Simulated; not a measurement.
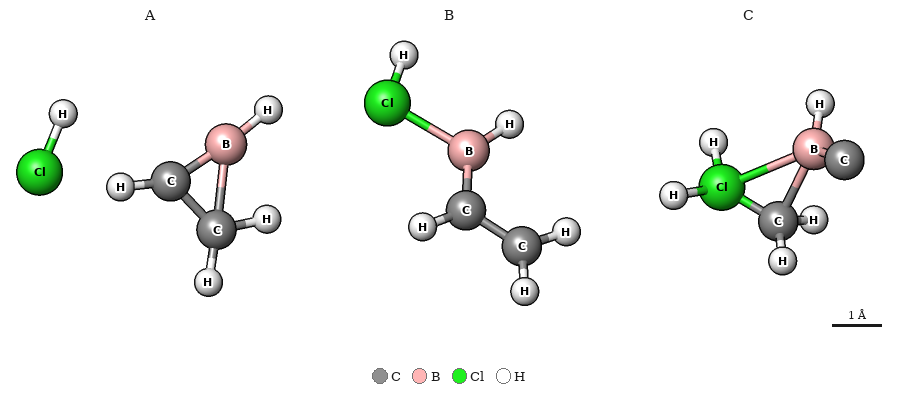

3 geometries from one relaxation of C₂H₅BCl (charge +1), in shuffled order. A ball-and-stick model, seen from a free direction.



Method: RKS PBE-D4/def2-SVP. Settings: force threshold 0.03 eV/Å; at most 250 steps.

**Put them in the order of the run, from the start to the converged end.**

C, A, B. They are steps 0, 24, 54, at +416.2 kcal/mol, +30.1 kcal/mol relative to the last. After 52 accepted moves (54 points after the start) the energy has fallen by 416.2 kcal/mol. The largest force component goes from 22 to 0.013 eV/Å. The line search rejected the trial steps at points 28, 32 of the run, counted from 0. The largest move after the best rigid fit is that of a C atom, 2.44 Å. Largest moves by element: C 2.44 Å, Cl 1.88 Å, H 1.81 Å, B 1.24 Å. Some distances before and after: C–Cl 1.361 → 4.167 Å, C–H 3.869 → 1.103 Å, Cl–H 1.330 → 3.043 Å, C–C 2.885 → 1.369 Å. New bonds form: C–C (2.88 → 1.37 Å), C–H (3.87 → 1.10 Å). Bonds break: Cl–H (1.33 → 3.04 Å), C–Cl (1.36 → 4.17 Å). Among the angles between lasting bonds that change: C–B–Cl 127.2° → 114.2°, Cl–B–H 99.5° → 110.4°, C–B–H 128.2° → 135.3°.

Time and hardware: the run behind this (9 atoms in its input) needed 64 s of wall time on 2 threads of AMD EPYC 7B13. Command: `dft run in.yaml --threads 2 --pin off --events-out ev --progress --plain --max-ram 4352MiB`. The host was shared, so the time is rough. The program was a development build.
